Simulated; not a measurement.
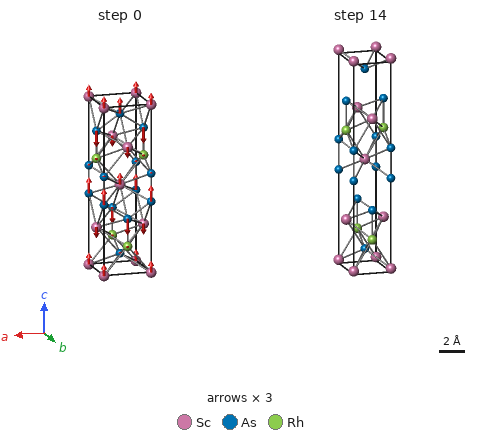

The structure of crystalline Sc₂As₃Rh (built on the Er2CuSi3-44 type type) before (left) and after (right) a relaxation, at one scale. The red arrows give the displacements (the part carried along by the change of the cell is left out), magnified 3 times.

A ball-and-stick model of the conventional cell (2 times the calculation's cell), seen from a free direction. Lengths and directions refer to the drawn axes.

Theory: DFT, PBEsol, plane waves, PAW.

Input file:
```yaml
crystal:
  lattice:
    - [-1.99117514, 2.04931564, 6.98129353]
    - [1.99117514, -2.04931564, 6.98129353]
    - [1.99117514, 2.04931564, -6.98129353]
  atoms:
    - { symbol: Sc, position: [0.24625899, 0.74625899, 0.5] }
    - { symbol: Sc, position: [0.00241027, 0.00241027, 0.0] }
    - { symbol: As, position: [0.41194168, 0.41194168, 0.0] }
    - { symbol: As, position: [0.67334623, 0.17334623, 0.5] }
    - { symbol: As, position: [0.57953923, 0.57953923, 0.0] }
    - { symbol: Rh, position: [0.8365046, 0.3365046, 0.5] }
kpoints:
  mp_grid: { grid: [8, 8, 8] }
hamiltonian:
  xc: pbesol
scf:
  occupations: { method: fermi_dirac, width: 0.03 }
relax:
  f_tol: 0.01
  cell: {}
  max_steps: 120
output:
  write_density: true
  write_potential: true
  elf: true
  volumetric_format: npy
```

Run as
```bash
dft run input.yaml --threads 2 --pin off --max-ram 2211MiB --backend cpu --events-out ev --progress --plain --runs-dir out
```

Summarise the run.

The run was cut off at its time limit before the relaxation converged, so the last structure is only a point on the way. The largest move relative to the cell is that of As4, 0.46 Å along −c. Largest moves by element: As 0.46 Å, Sc 0.33 Å, Rh 0.06 Å. Cell: a 3.982 → 3.146 Å (−21.0 %), b 4.099 → 4.055 Å (−1.1 %), c 13.963 → 17.466 Å (+25.1 %). Volume −2.2 %. Near-neighbour distances that change, for instance: Sc2–As4 3.146 → 4.287 Å, Sc1–As5 3.101 → 4.201 Å, As3–As3 3.982 → 3.146 Å, Sc1–Sc1 3.982 → 3.146 Å. Near contacts open, among them: Sc1–As5 (3.10 → 4.20 Å), Sc2–As4 (3.15 → 4.29 Å). Among the angles between lasting bonds that change: Sc2–As5–Sc2 81.4° → 67.2°, Sc1–As4–Sc1 82.1° → 68.3°, Sc2–As5–Sc2 138.7° → 129.0°. The space group stays Imm2 (No. 44). After 13 accepted moves (14 points after the start) the energy has fallen by 226 meV per atom. Largest force component: 1.1 eV/Å at the start, 0.054 eV/Å at the end. The pressure goes from 1.21 to 0.11 GPa. The line search rejected the trial step at point 11 of the run, counted from 0.

The PBEsol relaxation behind this (6 atoms in its input) was stopped at its time limit after 9.3 min of wall time on 2 threads of Arm Neoverse V2, with a peak memory of 0.82 GiB. The host was shared, and the program was a development build.
